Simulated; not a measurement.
# Emission and its phonon sideband, S = 4.8

A model of a colour centre with displaced harmonic modes; the modes are chosen for illustration and stand for no material. The left panel shows six vibrations and how strongly an electronic transition excites each, the right one the spectrum that follows at 0 K. The transition without any vibration lies at 1.598 eV (dashed).

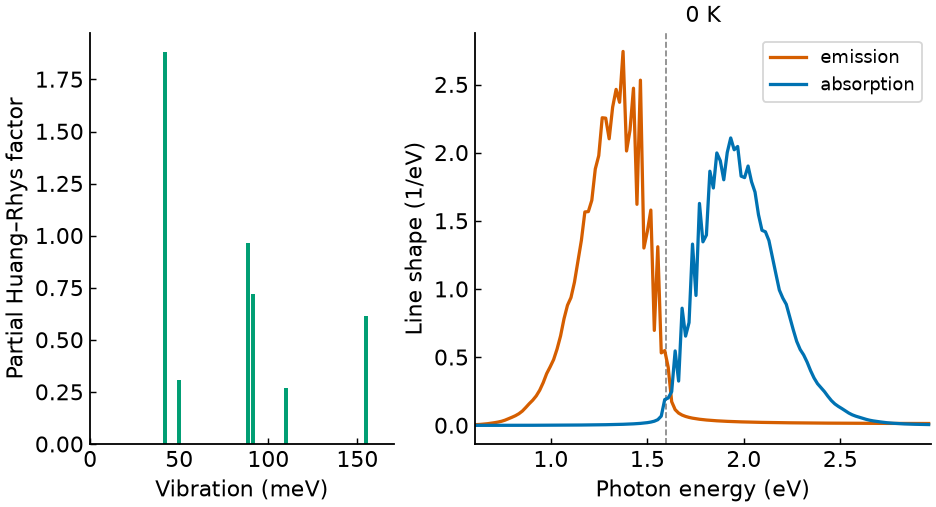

The Huang–Rhys factors add up to 4.76, the mean number of quanta that the transition leaves behind at low temperature. The mode at 154.9 meV carries the largest part of the relaxation energy, which is 0.37 eV in all. At absolute zero the zero-phonon line has a share exp(−4.76) = 0.0086 of the line shape, before the factor of the photon energy that emission and absorption add, so the spectrum is all sideband. Emission peaks at 1.374 eV and absorption at 1.932 eV, on either side of the zero-phonon line.

Unless a measurement is named, the values are calculated.

Measured cost: 1.1 s on 1 thread of Arm Neoverse N1, shared host (sum-sidebands (post-processing)).
